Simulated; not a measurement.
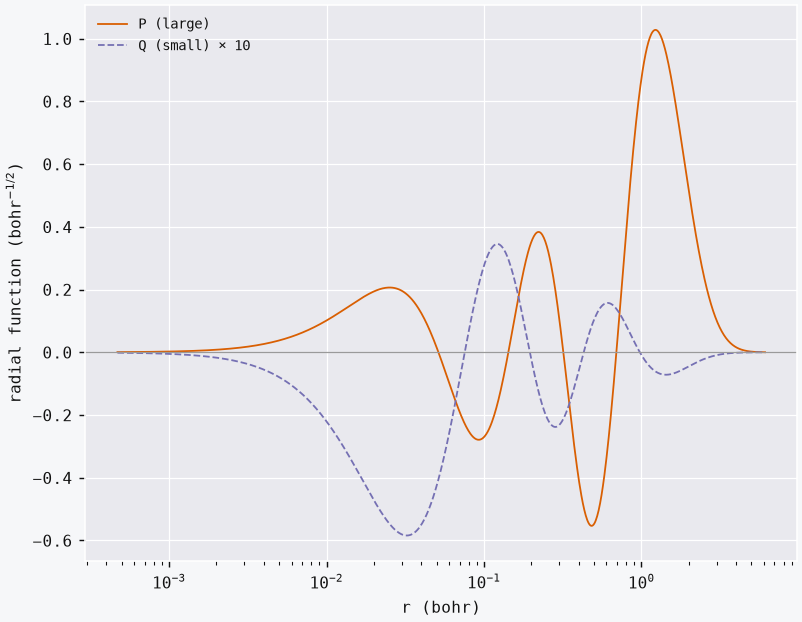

Bh³⁺ (Z = 107, 104 electrons); electrons: [Rn] 5f14 6d4 (open shells shared over both j by 2j + 1). The calculation used the in-house radial solver at this level: Dirac Kohn-Sham, Slater X-alpha with alpha = 0.892, spin-unpolarised, spherical densities, finite nucleus.

```
Z 107
configuration [Rn] 5f14 6d4
relativity Dirac
functional xalpha 0.892
spin unpolarised
j_filling average
nucleus finite rms 5.9733 fm
c 137.035999084
```

The plot shows the large and small radial components of the 6p3/2 spinor.

Read the plot.

The spinor has κ = −2: the large component has l = 1 and 4 radial nodes (r = 0.0514, 0.143, 0.319 and 0.693 bohr), the small one has l = 2. The small component carries 0.035 % of the norm; ⟨r⟩ = 1.36 bohr and the eigenvalue is −70.1 eV.

The run behind this took 0.21 s of wall time on one thread (processor not recorded).
